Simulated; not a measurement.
**Single-point calculation, with input and output: Sb2Au**

Sb2Au (Fm-3m, 3 atoms in the cell), computed with DFT, PBE, all-electron LAPW, no spin polarisation.

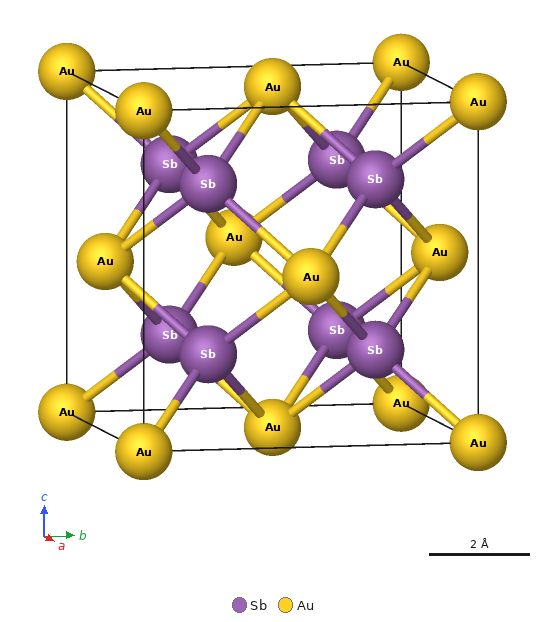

*The structure (ball-and-stick view of the cell 4 times as large as that of the calculation, set on its symmetry axes, seen slightly off an axis).*

Near neighbours in the crystal (not all of them lie inside the picture): Sb has 4 Au at 2.98 Å; Au has 8 Sb at 2.98 Å.

## Results in brief

- outcome: converged
- space group (tolerance 0.01 Å): Fm-3m (225)
- electrons in bands (core shells apart): 89
- free energy: −869961.0973 eV
- Fermi energy: 14.659 eV
- pressure: −0.03 GPa
- largest force (length of the vector): under 0.001 eV/Å
- hardware: 1 thread of Intel Xeon @ 2.50GHz (Skylake/Cascade Lake), 16 GiB of memory available, shared host
- wall time: 68 s
- peak memory: 0.54 GiB

## Remarks

Settings chosen away from the usual ones: scf.mixing.algorithm = "anderson", scf.mixing.beta = 0.9, scf.mixing.ndim = 2. Spin–orbit coupling is left out, which matters for Au.

## The input
```yaml
crystal:
  lattice:
    - [0.0, 3.4412456059, 3.4412456059]
    - [3.4412456059, 0.0, 3.4412456059]
    - [3.4412456059, 3.4412456059, 0.0]
  atoms:
    - { symbol: Sb, position: [0.25, 0.25, 0.25] }
    - { symbol: Sb, position: [0.75, 0.75, 0.75] }
    - { symbol: Au, position: [0.0, 0.0, 0.0] }
kpoints:
  mp_grid: { grid: [9, 9, 9] }
  band_path:
    path:
      - [0.0, 0.0, 0.0]
      - [0.5, 0.0, 0.5]
      - [0.625, 0.25, 0.625]
      - [0.375, 0.375, 0.75]
      - [0.0, 0.0, 0.0]
      - [0.5, 0.5, 0.5]
      - [0.5, 0.25, 0.75]
      - [0.5, 0.0, 0.5]
    npoints: 14
scf:
  occupations: { method: fermi_dirac, width: 0.05 }
  mixing: { algorithm: anderson, beta: 0.9, ndim: 2 }
hamiltonian:
  xc: pbe
  pseudopotentials: { kind: all_electron, lapw: { basis_error: 0.0005 } }
output:
  forces: true
  stress: true
  eigenvalues: true
  populations: true
```

Command:
```bash
dft run input.yaml --threads 1 --pin off --max-ram 3072MiB --backend cpu --events-out ev --progress --plain --runs-dir out
```

## Output
```
Sb: projections on atomic orbitals take those of the free atom 1s2 2s2 2p6 3s2 3p6 3d10 4s2 4p6 4d10 5s2 5p3, of charge +0.00 (hamiltonian.pseudopotentials.projection_atoms)
Au: projections on atomic orbitals take those of the free atom 1s2 2s2 2p6 3s2 3p6 3d10 4s2 4p6 4d10 4f14 5s2 5p6 5d10 6s1, of charge +0.00 (hamiltonian.pseudopotentials.projection_atoms)
LAPW: plane waves up to 7.944 Å⁻¹, error target 5.0e-4 eV per atom; small_component_spin mean_spin; Sb in spheres of 1.473 Å, 23 of its electrons in bands, Dirac shells []; Au in spheres of 1.508 Å, 43 of its electrons in bands, Dirac shells [] (how accurate: hamiltonian.pseudopotentials.lapw.basis_error, Limitations)
Engine: dft, x86_64-unknown-linux-gnu
Pseudopotentials: kind: all_electron
Pseudopotential: Sb, LAPW, valence charge 23, lapw/all_electron/scalar/gaussian/Sb, Koelling and Harmon's equation, gaussian nucleus
Pseudopotential: Au, LAPW, valence charge 43, lapw/all_electron/scalar/gaussian/Au, Koelling and Harmon's equation, gaussian nucleus
Functional definition: PBE
  parameter kappa = 0.804
  parameter beta = 0.06672455060314922
  exchange = pbe_x(kappa = kappa, mu = beta*pi^2/3)
  correlation = pbe_c(beta = beta)
Crystal: 3 atoms, lattice volume = 81.504 Å³
Basis set: ecut = 240.43601256258967 eV, 701 PW (Γ), exchange–correlation at level 2
Bands: 54, of which v1, the nominal top of the filled ones, is band 45 counted from 1 (44 counted from 0)
Symmetry: 48 space group operations
Space group: Fm-3m (ITA 225), of the structure as read, at distance tolerance 4.3e-5 Å
k-points: 35 of 729
Non-local potential: Sb, projectors of the file, none
Non-local potential: Au, projectors of the file, none
Initial density: superposition of atomic densities (chi_scale 0.1, normalization cell, long waves kept (reshape's long-wave potential 0.00 eV rms))
Initial wavefunctions: plane waves of lowest kinetic energy (no species holds an atomic orbital)
Functional: x = pbe(κ = 0.804, μ = 0.2195149727645171), c = pbe(β = 0.06672455060314922)
iter 1 solved again at ethr=3.87e-4 eV; its pass at ethr=1.00e-1 eV (dr2=3.45e-1 eV) is discarded
SCF iter   1: F=—  HF=-869961.641909 eV  |F-HF|=—  |Δ(HF+E_count)|=         —  Δρ=1.91e-2  dr2=3.46e-1  ethr=3.87e-4  ⟨swp⟩=2.8  Hψ=11676  notcnv=0
preconditioner: auto → Kerker (q_TF=auto, 2.769 Å⁻¹)  [metal: Δε(μ)=0.120 eV  Ē_g=10.174 eV  σ=0.050 eV  W_gap=0.48  n_scr=26 (ndim 2)  ℏωp=18.8 eV  f_vac=0.118  D(μ)=0.80/eV (n_scr^D=0)]
SCF iter   2: F=—  HF=-869963.395709 eV  |F-HF|=—  |Δ(HF+E_count)|=    1.75e0  Δρ=2.53e-2  dr2=1.28e0  ethr=3.87e-4  ⟨swp⟩=3.0  Hψ=6316  notcnv=0  κ⁻¹=1.0e0(r=1)
preconditioner: auto → LDOS  [metal: Δε(μ)=0.042 eV  Ē_g=11.717 eV  σ=0.050 eV  W_gap=0.20  n_scr=26 (ndim 2)  ℏωp=18.8 eV  f_vac=0.116  D(μ)=2.19/eV (n_scr^D=14)  β=0.9 kept]
SCF iter   3: F=—  HF=-869961.122690 eV  |F-HF|=—  |Δ(HF+E_count)|=    2.27e0  Δρ=4.24e-3  dr2=3.80e-2  ethr=3.87e-4  ⟨swp⟩=3.0  Hψ=5939  notcnv=0  κ⁻¹=1.0e0(r=1)
iter 4 solved again at ethr=1.70e-7 eV; its pass at ethr=4.27e-5 eV (dr2=1.52e-4 eV) is discarded
SCF iter   4: F=—  HF=-869961.114369 eV  |F-HF|=—  |Δ(HF+E_count)|=   8.32e-3  Δρ=5.53e-4  dr2=1.51e-4  ethr=1.70e-7  ⟨swp⟩=2.1  Hψ=9509  notcnv=0  κ⁻¹=1.0e0(r=1)
SCF iter   5: F=—  HF=-869961.103621 eV  |F-HF|=—  |Δ(HF+E_count)|=   1.07e-2  Δρ=5.35e-4  dr2=1.68e-4  ethr=1.70e-7  ⟨swp⟩=3.0  Hψ=5899  notcnv=0  κ⁻¹=1.0e0(r=1)
SCF iter   6: F=—  HF=-869961.097364 eV  |F-HF|=—  |Δ(HF+E_count)|=   6.26e-3  Δρ=9.73e-5  dr2=9.93e-6  ethr=1.70e-7  ⟨swp⟩=3.0  Hψ=5890  notcnv=0  κ⁻¹=1.0e0(r=1)
SCF iter   7: F=—  HF=-869961.097318 eV  |F-HF|=—  |Δ(HF+E_count)|=   4.59e-5  Δρ=3.69e-5  dr2=8.23e-7  ethr=1.12e-8  ⟨swp⟩=3.0  Hψ=5889  notcnv=0  κ⁻¹=1.0e0(r=1)
SCF iter   8: F=—  HF=-869961.097268 eV  |F-HF|=—  |Δ(HF+E_count)|=   5.04e-5  Δρ=1.94e-5  dr2=2.71e-7  ethr=9.25e-10  ⟨swp⟩=3.0  Hψ=5691  notcnv=0  κ⁻¹=1.0e0(r=1)
SCF iter   9: F=—  HF=-869961.097265 eV  |F-HF|=—  |Δ(HF+E_count)|=   2.71e-6  Δρ=9.05e-6  dr2=8.47e-8  ethr=3.04e-10  ⟨swp⟩=3.0  Hψ=5898  notcnv=0  κ⁻¹=1.0e0(r=1)
SCF iter  10: F=—  HF=-869961.097264 eV  |F-HF|=—  |Δ(HF+E_count)|=   1.21e-6  Δρ=2.06e-6  dr2=2.64e-9  ethr=9.52e-11  ⟨swp⟩=3.0  Hψ=5887  notcnv=0  κ⁻¹=1.0e0(r=1)
SCF iter  11: F=—  HF=-869961.097264 eV  |F-HF|=—  |Δ(HF+E_count)|=   1.37e-8  Δρ=9.71e-7  dr2=1.16e-9  ethr=1.15e-11 (applied; sched 2.96e-12)  ⟨swp⟩=3.0  Hψ=5717  notcnv=0  κ⁻¹=1.0e0(r=1)
SCF iter  12: F=-869961.097263 eV  HF=-869961.097263 eV  |F-HF|=1.40e-8  |Δ(HF+E_count)|=   9.88e-8  Δρ=4.65e-7  dr2=2.13e-10  ethr=1.10e-11 (applied; sched 1.30e-12)  ⟨swp⟩=2.0  Hψ=5522  notcnv=0
SCF 1 converged in 12 iterations: F = -869961.097263 eV  dr2 = 2.13e-10
```

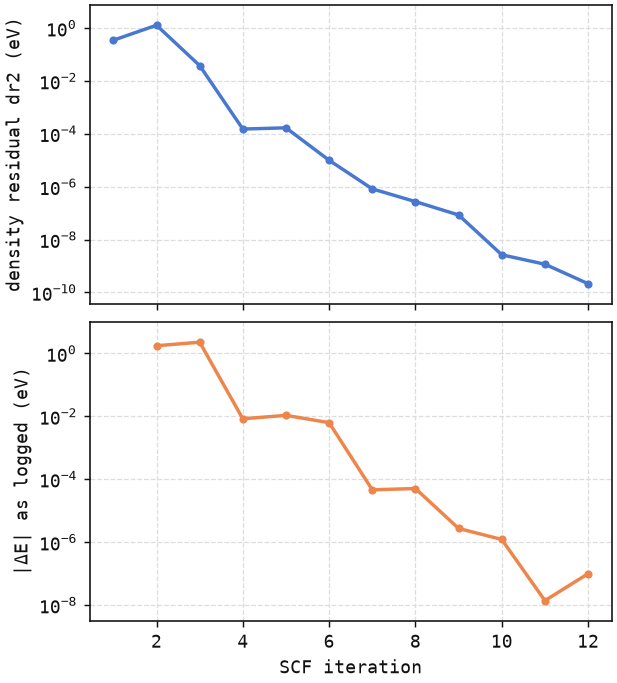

*Convergence of the self-consistent field: density residual dr2 and size of the energy change against the SCF iteration.*

The residual comes down, with one marked jump up, by a factor of about 4, at step 2.

```
NSCF: frozen V_eff on 99 k-points
SCF converged after 12 iterations
Stability not checked: this state was not tested for a lower state beside it, because the mixer in use, unlike msr1, does not test its closes by its own steps (another_mixer; see scf.mixing.algorithm and scf.lower_state_search)
Free energy (F): -869961.097263 eV
Harris-Foulkes:  -869961.097263 eV  (|F-HF|=1.40e-8)
Internal energy: -869961.087203 eV  (E = F + TS)
E sigma→0 (E₀):  -869961.092233 eV
Entropy (-TS):   -0.010061 eV (-3.354 meV/atom)
Fermi energy:    14.659094 eV
--- Per-component energies (eV) ---
  E_band       = -6045.123236
  E_kinetic    = 961262.537648
  E_xc         = -19201.028488
  E_electrostatic = -1812022.596363  (all electrons and nuclei)
  E_smearing   = -0.010061  (= −TS)
  E_closure    = 0.000000  (closes the sum)
  E_atoms      = -869949.792243  (free atoms, spherical and without spin; not in F)
  Σ components = -869961.097263   (vs F -869961.097263, Δ=0.00e0)
  Basis errors (estimates in eV, not in F): energy 1.8e-4 per atom: plane waves 1.6e-4 (8.8e-5 summed), levels above the bands 2.2e-87, relativity 3.2e-9, radial functions 1.8e-5, core shells 2.8e-9; eigenvalues (radial functions only) 7.7e-7; not estimated: angular momenta, meshes, grids; target (lapw.basis_error) 5.0e-4; muffin-tin radii Sb 1.473 Å, Au 1.508 Å
--- Forces (eV/Å), atoms counted from 1 ---
  atom   1  Sb    -0.00000000    -0.00000000     0.00000000
  atom   2  Sb    -0.00000000     0.00000000    -0.00000000
  atom   3  Au    -0.00000000    -0.00000000     0.00000000
  max |Σ_I F_I| component: 7.95e-19 eV/Å
--- Stress (GPa, compression-positive) ---
       -0.033958      -0.000000       0.000000
       -0.000000      -0.033958       0.000000
        0.000000       0.000000      -0.033958
  P = ⅓ Tr σ = -0.0340 GPa (-0.340 kbar)
--- Band table (eV; the first three rows and the last of 35) ---
  k-point 0: bands = ["-308.8957", "-308.8957", "-308.8957", "-308.8837", "-308.8837", "-129.9858", "-129.9858", "-91.5746", "-82.9547", "-82.9547", "-82.9547", "-82.9543", "-82.9543", "-82.9543", "-64.6445", "-64.6359", "-64.6359", "-64.6359", "-64.6292", "-64.6292", "-64.6292", "-42.9954", "-42.9954", "-42.9954", "-14.7975", "-14.7975", "-14.7699", "-14.7699", "-14.7699", "-14.7397", "-14.7397", "-14.7397", "-14.7105", "-14.7105", "2.5903", "7.7741", "8.8121", "8.8121", "8.8121", "9.9351", "9.9351", "14.4603", "14.4603", "14.4603", "15.3678", "15.3678", "15.3678", "15.8712", "17.5661", "17.5661", "17.5661", "20.6751", "21.2737", "21.2737"]
  k-point 1: bands = ["-308.8957", "-308.8957", "-308.8957", "-308.8837", "-308.8837", "-129.9858", "-129.9858", "-91.5746", "-82.9547", "-82.9547", "-82.9547", "-82.9543", "-82.9543", "-82.9543", "-64.6445", "-64.6359", "-64.6359", "-64.6359", "-64.6292", "-64.6292", "-64.6292", "-42.9955", "-42.9954", "-42.9954", "-14.7949", "-14.7949", "-14.7692", "-14.7689", "-14.7689", "-14.7406", "-14.7406", "-14.7405", "-14.7131", "-14.7131", "2.7001", "7.2656", "8.8541", "8.8541", "9.3480", "9.9215", "9.9215", "13.4216", "14.1818", "14.1818", "14.8758", "15.3652", "15.3652", "16.8282", "17.8355", "17.8355", "18.2455", "21.2335", "21.6384", "21.6384"]
  k-point 2: bands = ["-308.8957", "-308.8957", "-308.8957", "-308.8837", "-308.8837", "-129.9858", "-129.9858", "-91.5746", "-82.9547", "-82.9547", "-82.9547", "-82.9544", "-82.9544", "-82.9544", "-64.6445", "-64.6359", "-64.6359", "-64.6359", "-64.6292", "-64.6292", "-64.6292", "-42.9955", "-42.9954", "-42.9954", "-14.7874", "-14.7874", "-14.7670", "-14.7662", "-14.7662", "-14.7431", "-14.7431", "-14.7428", "-14.7207", "-14.7207", "3.0215", "6.5047", "8.9606", "8.9606", "9.8997", "9.8997", "10.0572", "12.1090", "13.6376", "13.6376", "14.4440", "15.2407", "15.2407", "17.2181", "18.5838", "18.5838", "20.2810", "22.5499", "22.6111", "22.6111"]
  k-point 34: bands = ["-308.8957", "-308.8957", "-308.8957", "-308.8837", "-308.8837", "-129.9858", "-129.9858", "-91.5746", "-82.9548", "-82.9548", "-82.9546", "-82.9545", "-82.9543", "-82.9543", "-64.6445", "-64.6359", "-64.6359", "-64.6359", "-64.6292", "-64.6292", "-64.6292", "-42.9955", "-42.9955", "-42.9955", "-14.7805", "-14.7740", "-14.7657", "-14.7613", "-14.7545", "-14.7535", "-14.7480", "-14.7444", "-14.7344", "-14.7274", "4.8096", "5.1028", "8.3936", "9.0799", "9.6019", "9.7968", "9.9863", "10.0770", "11.2017", "13.6534", "14.4904", "16.7517", "17.5391", "18.3706", "18.9605", "21.8875", "22.5617", "23.2005", "24.4237", "24.5502"]
--- Löwdin populations: 3 sites ---
  site symbol       q [e]
     0     Sb     51.1424
     1     Sb     51.1424
     2     Au     78.4838
  spilling = 0.001278 (of n_electrons = 181.000000)
```

## File populations.tsv
```
# site	symbol	l	j	q
# orbitals = lowdin
# n_electrons = 181.000000
# spilling = 0.001278
# projection_atom_Sb: 1s2 2s2 2p6 3s2 3p6 3d10 4s2 4p6 4d10 5s2 5p3
# projection_atom_Au: 1s2 2s2 2p6 3s2 3p6 3d10 4s2 4p6 4d10 4f14 5s2 5p6 5d10 6s1
0	Sb	0_1S	-	2.000000
0	Sb	0_2S	-	1.999996
0	Sb	0_3S	-	1.999944
0	Sb	0_4S	-	1.999227
0	Sb	0_5S	-	1.938760
0	Sb	1_2P	-	6.000000
0	Sb	1_3P	-	5.999990
0	Sb	1_4P	-	5.998842
0	Sb	1_5P	-	3.206746
0	Sb	2_3D	-	10.000000
0	Sb	2_4D	-	9.998895
1	Sb	0_1S	-	2.000000
1	Sb	0_2S	-	1.999996
1	Sb	0_3S	-	1.999944
1	Sb	0_4S	-	1.999227
1	Sb	0_5S	-	1.938760
1	Sb	1_2P	-	6.000000
1	Sb	1_3P	-	5.999990
1	Sb	1_4P	-	5.998842
1	Sb	1_5P	-	3.206746
1	Sb	2_3D	-	10.000000
1	Sb	2_4D	-	9.998895
2	Au	0_1S	-	2.000000
2	Au	0_2S	-	1.999992
2	Au	0_3S	-	1.999905
2	Au	0_4S	-	1.999071
2	Au	0_5S	-	1.986948
2	Au	0_6S	-	0.886441
2	Au	1_2P	-	6.000000
2	Au	1_3P	-	6.000000
2	Au	1_4P	-	5.999985
2	Au	1_5P	-	5.998323
2	Au	2_3D	-	10.000000
2	Au	2_4D	-	9.999993
2	Au	2_5D	-	9.613144
2	Au	3_4F	-	13.999993
```
